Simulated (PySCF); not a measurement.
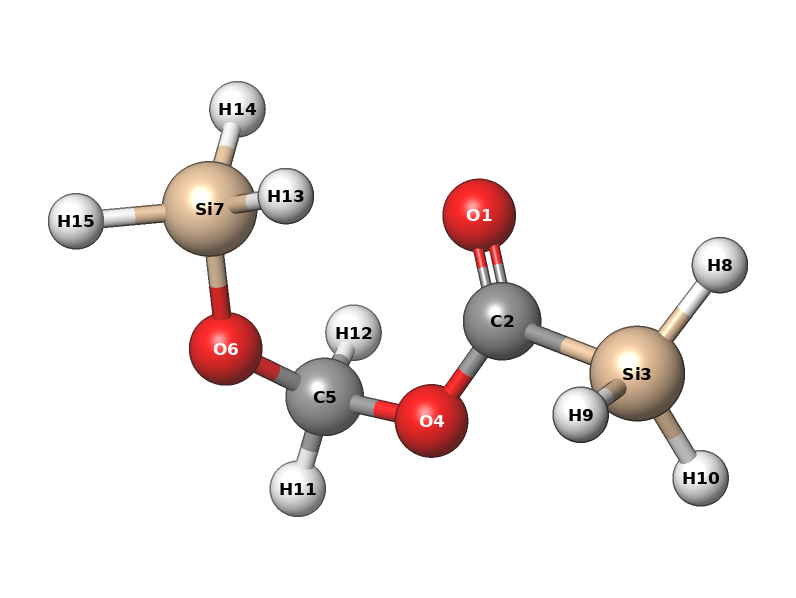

Computed geometry: GFN2-xTB optimisation. No frequency run is at hand to confirm it as a minimum. Method: B3LYP/pcJ-1 indirect spin-spin coupling, non-relativistic, gas phase (PySCF 2.14.0). Isotopes: 13C, 1H, 17O, 29Si.

Give the spin–spin coupling constants of these pairs, with the number of bonds between them: C2/Si3, Si3/H10, O6/Si7, Si7/H14, Si7/H13, Si7/H15, O1/Si3, Si3/O4, C5/Si7, Si3/C5, Si7/H12.

| pair | bonds apart | J (Hz) |
| --- | --- | --- |
| C2, Si3 | 1 | −94.0 |
| Si3, H10 | 1 | −221.9 |
| O6, Si7 | 1 | −28.5 |
| Si7, H14 | 1 | −240.0 |
| Si7, H13 | 1 | −235.6 |
| Si7, H15 | 1 | −225.5 |
| O1, Si3 | 2 | 6.9 |
| Si3, O4 | 2 | 28.5 |
| C5, Si7 | 2 | 3.9 |
| Si3, C5 | 3 | −2.0 |
| Si7, H12 | 3 | −2.8 |

The geometry is semi-empirical. Around Si such bond lengths and angles can be off by a tenth of an ångström or more and by several degrees, and values that hang on the shape move with them.

Run time: the B3LYP/pcJ-1 indirect spin-spin coupling run behind this (15 atoms in its input) took 2.3 min of wall time on one thread of Arm Neoverse N1, with a peak memory of 1.1 GiB. The host was shared with other jobs.
